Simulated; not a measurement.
# States layer by layer in four layers of 1T-PtTe₂

The density of states of four layers of 1T-PtTe₂, projected onto the atoms of each layer (PBE-D3(BJ), 12 × 12 k-points in the plane). Symbols along the top name the layers, the dashed line is the Fermi level. The brightest or darkest 1 % of values share one colour.

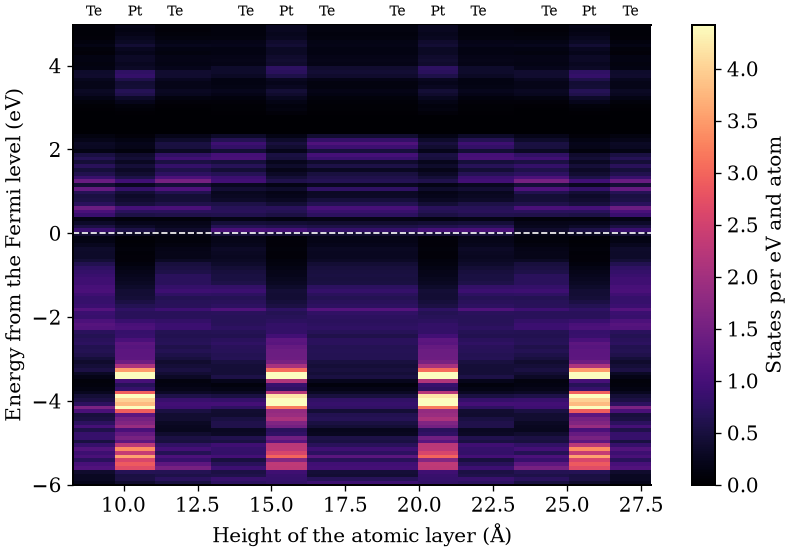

Within 1 eV of the Fermi level the Te layers at 9.0 and 27.1 Å have the most states, 0.56 per eV and atom, and the Pt layers at 10.4 and 25.7 Å the fewest, 0.29. Spin–orbit coupling is left out. Whether such a sheet can be made isn't tested here.

Unless a measurement is named, the values are calculated.

Measured cost: 73 s on 4 threads of Intel Xeon Platinum 8488C (Sapphire Rapids), shared host (SCF, bands and DOS, PBE-D3(BJ), Te2Pt, 12 atoms, k-mesh 12×12×1, cutoff 420 eV).
